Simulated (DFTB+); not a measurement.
Run report: In₃H₃S₃, single-point calculation

In₃H₃S₃ ((HInS)3 ring), computed with GFN2-xTB, R-SCC, dispersion built in (DFTB+ 25.1).

The run did not end well. The geometry comes from this level: GFN2-xTB.

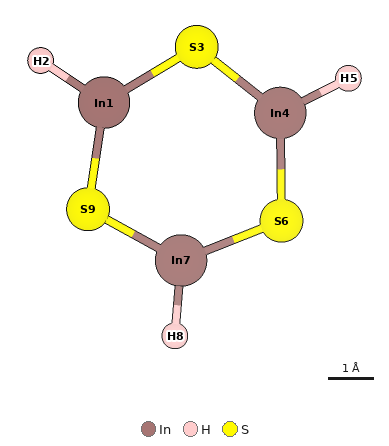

**Figure 1.** The structure (ball-and-stick view, seen on its broad side; atoms are numbered from 1 in the order of the input). Sticks mark near contacts.

What the run reported

| quantity | value |
| --- | --- |
| outcome | not converged |
| hardware | 1 thread of Intel Xeon @ 2.50GHz (Skylake/Cascade Lake), 32 GiB of memory available, shared host |
| peak memory | 0.072 GiB |

What went wrong

Settings noted for this run: mixer. The run did not converge. Its last values aren't those of a finished run.

Input (dftb_in.hsd)
```
Geometry = GenFormat {
  <<< "start.gen"
}

Hamiltonian = xTB {
  Method = "GFN2-xTB"
  MaxSCCIterations = 100
  Mixer = Simple {}
  Filling = Fermi {
    Temperature [K] = 300
  }
}

Options = {
  WriteResultsTag = Yes
}

ParserOptions = {
  ParserVersion = 14
}
```

File start.gen
```
9 C
In H S
   1  1      0.785870      2.099490      0.560060
   2  2      1.410720      3.638690      1.027470
   3  3     -1.299130      1.446130      1.628920
   4  1     -1.969370     -0.781160      0.921030
   5  2     -3.392950     -1.399660      1.676090
   6  3     -0.922170     -2.254350     -0.703650
   7  1      1.165150     -1.306270     -1.505090
   8  2      2.099880     -2.326960     -2.536280
   9  3      2.121990      0.884090     -1.068550
```

Launch command:
```bash
dftb+ > dftb.out
```

Log
```
|  DFTB+ development version (commit: a23bfb2)

Reading input file 'dftb_in.hsd'
Parser version: 14

--------------------------------------------------------------------------------

Processed input in HSD format written to 'dftb_pin.hsd'

Starting initialization...
--------------------------------------------------------------------------------
OpenMP threads:              1
Chosen random seed:          474251830
Current stacksize:           unlimited
Mode:                        Static calculation
Self consistent charges:     Yes
SCC-tolerance:                 0.100000E-04
Max. scc iterations:                    100
Shell resolved Hubbard:      Yes
Spin polarisation:           No
Nr. of up electrons:            15.000000
Nr. of down electrons:          15.000000
Periodic boundaries:         No
Electronic solver:           Relatively robust
Mixer:                       Simple mixer
Mixing parameter:                  0.050000
Max. SCC-cycles:                        100
tblite library version:      0.3.0
-> parametrization:          GFN2-xTB
-> repulsion:                Yes
-> dispersion:               Yes
-> halogen bonding:          No
-> electrostatics:           Yes
   -> isotropic:             Yes
   -> anisotropic:           Yes
   -> third-order:           Yes
Electronic temperature:              0.950045E-03 H      0.258520E-01 eV
Initial charges:             Set automatically (system chrg:   0.000E+00)
Included shells:            In:  s, p, d
                             H:  s
                             S:  s, p, d
Extra options:
                             Mulliken analysis

--------------------------------------------------------------------------------

***  Geometry step: 0

 iSCC Total electronic   Diff electronic      SCC error
    1   -0.14793198E+02    0.00000000E+00    0.15723957E+01
    2   -0.14863901E+02   -0.14793198E+02    0.15161677E+01
    3   -0.14918597E+02   -0.70703554E-01    0.14555837E+01
    4   -0.14960115E+02   -0.54695682E-01    0.13924826E+01
    5   -0.14991167E+02   -0.41517423E-01    0.13283529E+01
    6   -0.15014125E+02   -0.31052381E-01    0.12643517E+01
    7   -0.15030941E+02   -0.22958131E-01    0.12013454E+01
    8   -0.15043161E+02   -0.16816284E-01    0.11399582E+01
    9   -0.15051975E+02   -0.12219755E-01    0.10806199E+01
   10   -0.15058282E+02   -0.88135809E-02    0.10236089E+01
   11   -0.15062755E+02   -0.63073087E-02    0.96908894E+00
   12   -0.15065889E+02   -0.44726088E-02    0.91713771E+00
   13   -0.15068051E+02   -0.31346499E-02    0.86777044E+00
   14   -0.15069508E+02   -0.21619060E-02    0.82095746E+00
   15   -0.15070454E+02   -0.14566031E-02    0.77663779E+00
   16   -0.15071034E+02   -0.94663916E-03    0.73472925E+00
   17   -0.15071349E+02   -0.57912659E-03    0.69513602E+00
   18   -0.15071476E+02   -0.31540433E-03    0.65775417E+00
   19   -0.15071470E+02   -0.12726916E-03    0.62247571E+00
   20   -0.15071371E+02    0.58311693E-05    0.59511334E+00
   21   -0.15071209E+02    0.98868381E-04    0.57123174E+00
   22   -0.15071003E+02    0.16275109E-03    0.54792946E+00
   23   -0.15070771E+02    0.20543219E-03    0.52525841E+00
   24   -0.15070522E+02    0.23271483E-03    0.50325579E+00
   25   -0.15070265E+02    0.24883808E-03    0.48194682E+00
   26   -0.15070006E+02    0.25690221E-03    0.46134693E+00
   27   -0.15069748E+02    0.25917740E-03    0.44146360E+00
   28   -0.15069496E+02    0.25732795E-03    0.42229787E+00
   29   -0.15069250E+02    0.25257526E-03    0.40384558E+00
   30   -0.15069012E+02    0.24581636E-03    0.38609844E+00
   31   -0.15068783E+02    0.23771028E-03    0.36904486E+00
   32   -0.15068564E+02    0.22874105E-03    0.35267068E+00
   33   -0.15068355E+02    0.21926373E-03    0.33695976E+00
   34   -0.15068155E+02    0.20953816E-03    0.32189447E+00
   35   -0.15067965E+02    0.19975369E-03    0.30745612E+00
   36   -0.15067784E+02    0.19004738E-03    0.29362524E+00
   37   -0.15067613E+02    0.18051740E-03    0.28038192E+00
   38   -0.15067451E+02    0.17123299E-03    0.26770599E+00
   39   -0.15067297E+02    0.16224179E-03    0.25557723E+00
   40   -0.15067152E+02    0.15357530E-03    0.24397550E+00
   41   -0.15067015E+02    0.14525300E-03    0.23288087E+00
   42   -0.15066885E+02    0.13728534E-03    0.22227374E+00
   43   -0.15066763E+02    0.12967612E-03    0.21213485E+00
   44   -0.15066647E+02    0.12242412E-03    0.20244542E+00
   45   -0.15066538E+02    0.11552450E-03    0.19318712E+00
   46   -0.15066435E+02    0.10896971E-03    0.18434216E+00
   47   -0.15066339E+02    0.10275030E-03    0.17589328E+00
   48   -0.15066247E+02    0.96855471E-04    0.16782379E+00
   49   -0.15066161E+02    0.91273525E-04    0.16011754E+00
   50   -0.15066080E+02    0.85992191E-04    0.15275895E+00
   51   -0.15066004E+02    0.80998894E-04    0.14573303E+00
   52   -0.15065932E+02    0.76280947E-04    0.13902532E+00
   53   -0.15065865E+02    0.71825703E-04    0.13262192E+00
   54   -0.15065801E+02    0.67620674E-04    0.12650949E+00
   55   -0.15065741E+02    0.63653613E-04    0.12067519E+00
   56   -0.15065685E+02    0.59912579E-04    0.11510673E+00
   57   -0.15065632E+02    0.56385989E-04    0.10979230E+00
   58   -0.15065582E+02    0.53062647E-04    0.10472058E+00
   59   -0.15065535E+02    0.49931766E-04    0.99880733E-01
   60   -0.15065490E+02    0.46982987E-04    0.95262373E-01
   61   -0.15065449E+02    0.44206383E-04    0.90855556E-01
   62   -0.15065410E+02    0.41592460E-04    0.86650767E-01
   63   -0.15065373E+02    0.39132160E-04    0.82638896E-01
   64   -0.15065338E+02    0.36816847E-04    0.78811234E-01
   65   -0.15065306E+02    0.34638308E-04    0.75159446E-01
   66   -0.15065275E+02    0.32588736E-04    0.71675566E-01
   67   -0.15065246E+02    0.30660721E-04    0.68351975E-01
   68   -0.15065219E+02    0.28847238E-04    0.65181392E-01
   69   -0.15065193E+02    0.27141633E-04    0.62156858E-01
   70   -0.15065169E+02    0.25537606E-04    0.59271722E-01
   71   -0.15065147E+02    0.24029199E-04    0.56519631E-01
   72   -0.15065126E+02    0.22610785E-04    0.53894514E-01
   73   -0.15065106E+02    0.21277045E-04    0.51390572E-01
   74   -0.15065087E+02    0.20022961E-04    0.49002265E-01
   75   -0.15065069E+02    0.18843798E-04    0.46724304E-01
   76   -0.15065052E+02    0.17735093E-04    0.44551637E-01
   77   -0.15065037E+02    0.16692637E-04    0.42479439E-01
   78   -0.15065022E+02    0.15712467E-04    0.40503102E-01
   79   -0.15065008E+02    0.14790850E-04    0.38618230E-01
   80   -0.15064995E+02    0.13924271E-04    0.36820622E-01
   81   -0.15064982E+02    0.13109423E-04    0.35106269E-01
   82   -0.15064971E+02    0.12343193E-04    0.33471345E-01
   83   -0.15064960E+02    0.11622654E-04    0.31912195E-01
   84   -0.15064950E+02    0.10945053E-04    0.30425334E-01
   85   -0.15064940E+02    0.10307801E-04    0.29007431E-01
   86   -0.15064931E+02    0.97084651E-05    0.27655310E-01
   87   -0.15064922E+02    0.91447579E-05    0.26365940E-01
   88   -0.15064914E+02    0.86145300E-05    0.25136427E-01
   89   -0.15064906E+02    0.81157617E-05    0.23964009E-01
   90   -0.15064899E+02    0.76465554E-05    0.22846051E-01
   91   -0.15064892E+02    0.72051284E-05    0.21780037E-01
   92   -0.15064886E+02    0.67898062E-05    0.20763570E-01
   93   -0.15064880E+02    0.63990157E-05    0.19794358E-01
   94   -0.15064874E+02    0.60312796E-05    0.18870217E-01
   95   -0.15064869E+02    0.56852103E-05    0.17989062E-01
   96   -0.15064864E+02    0.53595048E-05    0.17148905E-01
   97   -0.15064859E+02    0.50529391E-05    0.16347848E-01
   98   -0.15064855E+02    0.47643639E-05    0.15584079E-01
   99   -0.15064850E+02    0.44926999E-05    0.14855873E-01
  100   -0.15064846E+02    0.42369336E-05    0.14161581E-01
ERROR!
-> SCC is NOT converged, maximal SCC iterations exceeded
ERROR STOP
```

The DFTB+ run behind this (9 atoms in its input) lasted 0.24 s of wall time on one thread of Intel Xeon Platinum 8259CL (Skylake/Cascade Lake). The machine was shared with other jobs, which can slow a run.
